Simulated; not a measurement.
# S_i (8-fold void) in MgS (Fm-3m): charge-transition levels and formation energies

Aim: at which Fermi levels does S_i (8-fold void) in MgS (Fm-3m) change its charge? The model is a cell of 54 host atoms with 1 S put in.

Program: an electronic-structure code. Level of theory: place-levels on PBEsol runs: charge-transition levels and formation energies with image-charge correction and potential alignment at the atomic sites. Results are calculated unless marked as measured.

**1. Starting point**

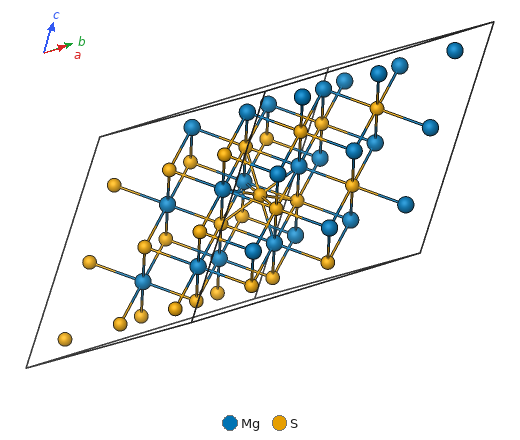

The cell as given, from a free direction (magnesium blue, sulfur orange). Bonds to atoms that aren't drawn are left out.

The cell holds 55 atoms: 27 Mg and 28 S. Cell: a = 10.992 Å, b = 10.992 Å, c = 10.992 Å, α = 60.0°, β = 60.0°, γ = 60.0°. It derives from MgS (space group Fm-3m). Nearest the centre at fractional (0.250, 0.250, 0.917): S55 at 0.00 Å, Mg25 at 2.24 Å, S2 at 2.24 Å, S12 at 2.24 Å, Mg19 at 2.24 Å, Mg7 at 2.24 Å, S24 at 2.24 Å, Mg29 at 2.24 Å.

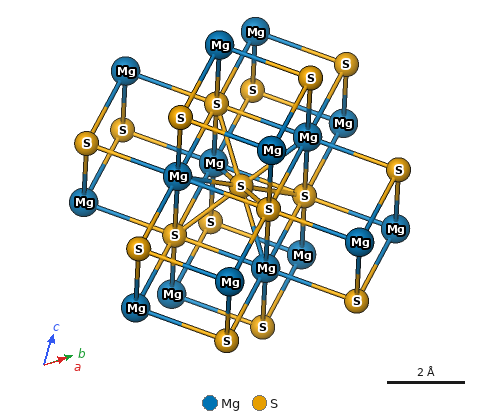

The atoms within 5 Å of the centre.

Structure file:

```xyz
55
Lattice="0.0000 7.7729 7.7729 7.7729 0.0000 7.7729 7.7729 7.7729 0.0000" Properties=species:S:1:pos:R:3 pbc="T T T"
Mg    0.0000    0.0000    0.0000
S     2.5910    2.5910    2.5910
Mg    2.5910    2.5910    0.0000
S     5.1819    5.1819    2.5910
Mg    5.1819    5.1819    0.0000
S     7.7729    7.7729    2.5910
Mg    2.5910    0.0000    2.5910
S     5.1819    2.5910    5.1819
Mg    5.1819    2.5910    2.5910
S     7.7729    5.1819    5.1819
Mg    7.7729    5.1819    2.5910
S    10.3638    7.7729    5.1819
Mg    5.1819    0.0000    5.1819
S     7.7729    2.5910    7.7729
Mg    7.7729    2.5910    5.1819
S    10.3638    5.1819    7.7729
Mg   10.3638    5.1819    5.1819
S    12.9548    7.7729    7.7729
Mg    0.0000    2.5910    2.5910
S     2.5910    5.1819    5.1819
Mg    2.5910    5.1819    2.5910
S     5.1819    7.7729    5.1819
Mg    5.1819    7.7729    2.5910
S     7.7729   10.3638    5.1819
Mg    2.5910    2.5910    5.1819
S     5.1819    5.1819    7.7729
Mg    5.1819    5.1819    5.1819
S     7.7729    7.7729    7.7729
Mg    7.7729    7.7729    5.1819
S    10.3638   10.3638    7.7729
Mg    5.1819    2.5910    7.7729
S     7.7729    5.1819   10.3638
Mg    7.7729    5.1819    7.7729
S    10.3638    7.7729   10.3638
Mg   10.3638    7.7729    7.7729
S    12.9548   10.3638   10.3638
Mg    0.0000    5.1819    5.1819
S     2.5910    7.7729    7.7729
Mg    2.5910    7.7729    5.1819
S     5.1819   10.3638    7.7729
Mg    5.1819   10.3638    5.1819
S     7.7729   12.9548    7.7729
Mg    2.5910    5.1819    7.7729
S     5.1819    7.7729   10.3638
Mg    5.1819    7.7729    7.7729
S     7.7729   10.3638   10.3638
Mg    7.7729   10.3638    7.7729
S    10.3638   12.9548   10.3638
Mg    5.1819    5.1819   10.3638
S     7.7729    7.7729   12.9548
Mg    7.7729    7.7729   10.3638
S    10.3638   10.3638   12.9548
Mg   10.3638   10.3638   10.3638
S    12.9548   12.9548   12.9548
S     9.0683    9.0683    3.8864
```

The host's dielectric constants go in as inputs: 5.53 for the electrons alone, 14.81 with the ions, from a response run on this crystal (DFPT, PBEsol) at that run's own cell.

The cell's shortest repeat is 11.0 Å.

**2. What was run first**

A transition level is the Fermi level at which two charge states cost the same, so each charge needs its own total energy, at its own relaxed structure.

Each atom starts 0.05 Å or so off its site in a random direction: a symmetric start keeps its symmetry, and would miss off-centre moves and Jahn–Teller distortions. Forces are taken at one point at (¼, ¼, ¼). The cell holds 2 electrons more than the neutral one, with a uniform background that keeps it neutral on the whole.

The sampling was tested on the host first: at the k-points planned (1x1x1 shifted 0.25 0.25 0.25) its energy lies 0.060 eV an atom from the dense-mesh value, so the final energies take a denser sampling.

One state's input; the others differ in charge, spin, start and seed, and in occupations where the table says so.

qm2.relax/input.yaml reads:

```yaml
crystal:
  lattice:
    - [0.0, 2.59095128, 2.59095128]
    - [2.59095128, 0.0, 2.59095128]
    - [2.59095128, 2.59095128, 0.0]
  atoms:
    - { symbol: Mg, position: [0.0, 0.0, 0.0] }
    - { symbol: S, position: [0.5, 0.5, 0.5] }
  supercell: [3, 3, 3]
  defects: [{ interstitial: { symbol: S, position: [0.25, 0.25, 0.916667] } }]
total_charge: -2
basis:
  ecutwfc: 420
  xc_grid: 2
hamiltonian:
  xc: pbesol
kpoints:
  mp_grid: { grid: [1, 1, 1], shift: [0.25, 0.25, 0.25] }
scf:
  occupations: { method: fixed }
  max_iter: 60
output:
  forces: true
  charged_corrections: { epsilon: 5.53, static_epsilon: 14.81 }
relax:
  f_tol: 0.02
  max_steps: 80
  random_displacement: { amplitude: 0.05, seed: 8958 }
checkpoint:
  write: "../qm2.relax.run"
  compress: false
  write_wavefunctions: true
  write_every: 100000
```

Launch:

```bash
$ dft run input.yaml --threads 4 --pin off --max-ram 7536MiB --backend cpu --events-out ev --progress --plain --runs-dir out
```

Defect states can disperse in a cell of this size, so the energy is taken again at a 2×2×2 shifted mesh, on the relaxed structure.

The run of this state that the levels use, under PBEsol:

qm2.point/input.yaml reads:

```yaml
crystal:
  checkpoint: "../qm2.relax.run"
  host: checkpoint
total_charge: -2
basis:
  ecutwfc: 420
  xc_grid: 2
hamiltonian:
  xc: pbesol
kpoints:
  mp_grid: { grid: [2, 2, 2], shift: [0.5, 0.5, 0.5] }
scf:
  occupations: { method: fermi_dirac, width: 0.01 }
  max_iter: 60
output:
  forces: true
  eigenvalues: true
  charged_corrections:
    epsilon: 5.53
    static_epsilon: 14.81
    defect_position: [0.25, 0.25, 0.916667]
  eigenstates: { localisation: true }
  populations: true
checkpoint:
  read: "../qm2.relax.run"
  write: "../qm2.point.run"
  compress: false
  write_wavefunctions: false
  write_every: 100000
```

Relaxations under PBEsol at one point at (¼, ¼, ¼); times on 4 threads of Arm Neoverse V1, shared host:

```tsv
charge	moment (μB)	occupations	outcome	steps	largest displacement against the far atoms (Å)	time
−2	0	fixed	converged	9	0.49	94 s
−1	1	fixed	converged	13	1.12	4.6 min
0	0	fixed	not converged	-	-	44 s
0	0	fermi-dirac	converged	17	1.22	2.8 min
+1	1	fixed	converged	12	1.53	5.1 min
0	2	fixed	converged	12	0.60	4.1 min
```

Single points under PBEsol at a 2×2×2 shifted mesh; times on 4 threads of Arm Neoverse V1, shared host:

```tsv
charge	moment (μB)	occupations	outcome	time
−2	0	fermi-dirac	converged	80 s
−1	1	fermi-dirac	converged	3.1 min
0	0	fermi-dirac	converged	88 s
+1	1	fermi-dirac	converged	2.9 min
0	2	fermi-dirac	converged	3 min
```

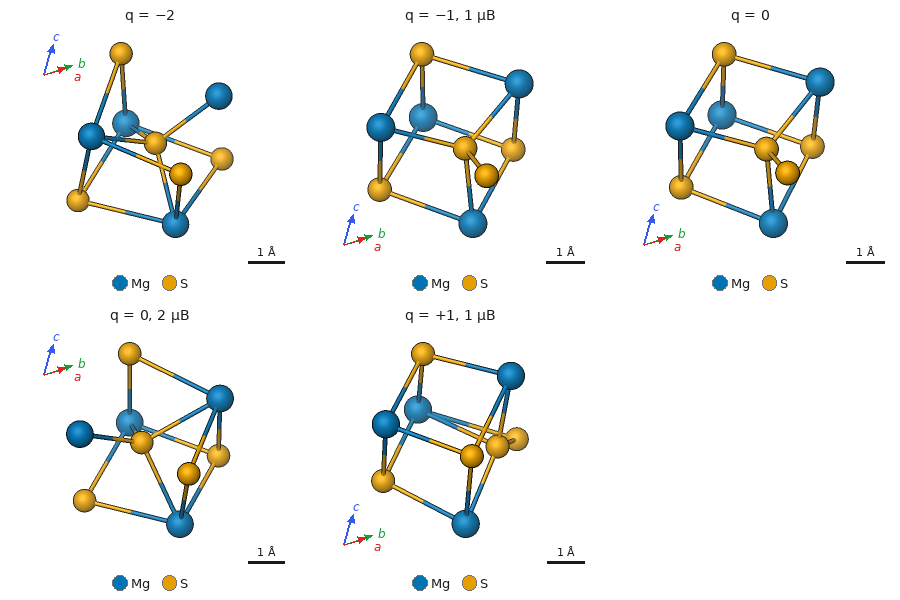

The structures near the centre after relaxation with PBEsol, by charge.

Distances (Å) from S55 to the nearest atoms after relaxation with PBEsol:

```tsv
charge	moment (μB)	1.	2.	3.	4.	5.	6.
−2	0	Mg 2.30	Mg 2.35	Mg 2.35	Mg 2.35	S 2.69	S 2.69
−1	1	S 2.22	Mg 2.30	Mg 2.35	Mg 2.35	S 2.94	S 2.94
0	0	S 2.00	Mg 2.37	Mg 2.39	Mg 2.39	S 2.99	S 3.00
0	2	Mg 2.30	Mg 2.51	S 2.53	S 2.53	S 2.55	Mg 2.55
+1	1	S 2.04	Mg 2.36	Mg 2.36	S 2.74	Mg 2.85	Mg 2.85
```

**3. Placing the levels, PBEsol**

A charged cell interacts with its images and the background, and its potential has another zero than the host's. place-levels removes the first by a point-charge model, screened by the static dielectric constant since the ions have relaxed around the charge, and the second by comparing potentials at atoms far from the defect.

The host is a run of the defect-free crystal in the same cutoffs, grids and k-points, so that basis and sampling errors cancel in part in the differences. The host is run in a cell of 2 atoms on a matching mesh. Its band edges are searched through the zone by a band path, so the gap is smaller than, or equal to, that on the mesh. Chemical potentials are energies per atom of S (S12 rings, Pnnm, not the stable S8 form), run with the same functional and cutoff.

levels.point.yaml reads:

```yaml
host:
  run: host.point.run
states: [qm2.point.run, qm1_M1.point.run, q0.point.run, qp1_M1.point.run, q0_M2.point.run]
geometry_from:
  qm2.point.run: qm2.relax.run
  qm1_M1.point.run: qm1_M1.relax.run
  q0.point.run: q0.relax_smeared.run
  qp1_M1.point.run: qp1_M1.relax.run
  q0_M2.point.run: q0_M2.relax.run
chemical_potentials:
  S:
    energy: -884.879081
    dataset: "<sha256 of the dataset>"
epsilon: 5.53
static_epsilon: 14.81
vertical:
  - { from: qm2.point.run, to: qm2.point_neutral.run }
  - { from: qm1_M1.point.run, to: qm1_M1.point_neutral.run }
  - { from: qp1_M1.point.run, to: qp1_M1.point_neutral.run }
```

Launch:

```bash
$ dft place-levels levels.point.yaml -- --threads 4 --pin off --max-ram 7536MiB
```

Numbers of over 12 decimals in the logs are rounded to 6 here.

The program printed:

```text
[... repeated set-up lines and file paths are left out, and long positions are rounded to six places ...]
(+1/0) 0.280 eV above the valence edge, 2.447 eV under the conduction edge
(0/-1) 3.137 eV above the valence edge (+3.569 eV without the band-filling correction), in the conduction band
(-1/-2) 3.662 eV above the valence edge (+3.231 eV without the band-filling correction), in the conduction band
formation energy of charge +1: +2.282 eV with the Fermi level at the valence edge
formation energy of charge 0: +2.562 eV with the Fermi level at the valence edge
formation energy of charge -1: +5.699 eV with the Fermi level at the valence edge
formation energy of charge -2: +9.361 eV with the Fermi level at the valence edge
vertical -2 to 0: no energy, since no alignment is typed
  the change from vertical[0].from (qm2.point.run) to vertical[0].to (qm2.point_neutral.run): by its potential at epsilon 5.53 it stands at 0.190 0.190 0.855, with an rms radius of about 2.4 Å (1.4 1.4 1.4 Å across the planes of the cell's vectors); [...]
vertical -1 to 0: no energy, since no alignment is typed
  the change from vertical[1].from (qm1_M1.point.run) to vertical[1].to (qm1_M1.point_neutral.run): by its potential at epsilon 5.53 it stands at 0.484 0.168 0.835, with an rms radius of about 3.5 Å (2.8 1.4 1.4 Å across the planes of the cell's vectors); [...]
vertical +1 to 0: no energy, since no alignment is typed
  the change from vertical[2].from (qp1_M1.point.run) to vertical[2].to (qp1_M1.point_neutral.run): by its potential at epsilon 5.53 it stands at 0.167 0.497 0.835, with an rms radius of about 2.1 Å (1.5 1.5 0.4 Å across the planes of the cell's vectors); [...]
  edges by pbesol, gap 2.727 eV; the host is sampled to repeats of 21.98 Å
  the defect's cells are sampled to repeats of 21.98 Å, like sampling
  charge +1: -76486.8589 eV with its correction of +0.351 eV, at epsilon 14.81, aligned at sites: +0.2079 eV, mean over 22 atomic sites at or beyond 5.50 Å from the defect at [0.2500, 0.2500, 0.9167], with +0.000000 for the charge's moments and without [...]
  charge 0: +0.000 eV for its dipole among its images, +0.000 omitted
  charge -1: -76470.0540 eV with its correction of -0.077 eV, at epsilon 14.81, aligned at sites: +0.2202 eV, mean over 22 atomic sites at or beyond 5.50 Å from the defect at [0.2500, 0.2500, 0.9167], with +0.000000 for the charge's moments and without [...]
  states[1] (qm1_M1.point.run): levels filled in part (TS 0.005 eV): its energy is of no whole electron's
  charge -2: -76460.3452 eV with its correction of +0.311 eV, at epsilon 14.81, aligned at sites: +0.1310 eV, mean over 22 atomic sites at or beyond 5.50 Å from the defect at [0.2500, 0.2500, 0.9167], with +0.000000 for the charge's moments and without [...]
  charge 0: states[4] (q0_M2.point.run) stands 2.438 eV higher, with a moment of 2.00 μB against 0.00
  of states[3] (qp1_M1.point.run): its alignment with the host at atomic sites is doubtful: the mean over the far sites moves by +0.0583 eV from their farther parts to their nearer, more than 0.05 eV. [...]
  of states[2] (q0.point.run): its alignment with the host at atomic sites is doubtful: the mean over the far sites moves by +0.1252 eV from their farther parts to their nearer, more than 0.05 eV. [...]
  of states[1] (qm1_M1.point.run): it parts from the run at its places by a charge that spreads by about 2.8 Å along one vector (1.6 Å or more is wide), by its potential at epsilon 5.53, taken for that of held ions (one typed too small widens it), where the [...]
  of states[0] (qm2.point.run): it parts from the run that its charge is read beside by 2 carriers, of which the mean alone is read, by its potential at epsilon 5.53, taken for that of held ions (one typed too small widens it): that is narrow, but one of them [...]
  of states[4] (q0_M2.point.run): its alignment with the host at atomic sites is doubtful: the mean over the far sites moves by +0.1364 eV from their farther parts to their nearer, more than 0.05 eV. [...]
  of vertical[0].from (qm2.point.run): its displacements don't fall off away from the defect: farther atoms stand 0.028 Å off the host's places. [...]
  vertical[0].to (qm2.point_neutral.run): levels filled in part (TS 0.010 eV): its energy is of no whole electron's
  of vertical[0].to (qm2.point_neutral.run): its displacements don't fall off away from the defect: farther atoms stand 0.028 Å off the host's places. [...]
  vertical[1].from (qm1_M1.point.run): levels filled in part (TS 0.005 eV): its energy is of no whole electron's
  of vertical[1].from (qm1_M1.point.run): its displacements don't fall off away from the defect: farther atoms stand 0.056 Å off the host's places. [...]
  of vertical[1].to (qm1_M1.point_neutral.run): its displacements don't fall off away from the defect: farther atoms stand 0.056 Å off the host's places. [...]
  of vertical[2].from (qp1_M1.point.run): its displacements don't fall off away from the defect: farther atoms stand 0.054 Å off the host's places. [...]
  of vertical[2].to (qp1_M1.point_neutral.run): its displacements don't fall off away from the defect: farther atoms stand 0.054 Å off the host's places. [...]
```

Wall time 0.5 s (4 threads of Arm Neoverse V1, shared host).

[end of part 1 of 2]

[Logs are printed without paths, hosts, clocks, repeated set-up lines and the standing remarks that a program may print on its own settings, such as how far it seeks lower states.]

[Hosts, paths, dates, database ids (printed as entryN), source tags and the programs' standing remarks are cut or masked in the printed files.]

[Where a table of states has a column of steps, it counts the stored structures, which are thinned; the runs took as many ionic steps or more.]

[A defect's name tells the site on which it was built; relaxed atoms can leave that site.]

[For some hosts the program warned that the k-mesh of the response run may be too coarse for force constants and the static dielectric constant; such warnings are not shown here.]
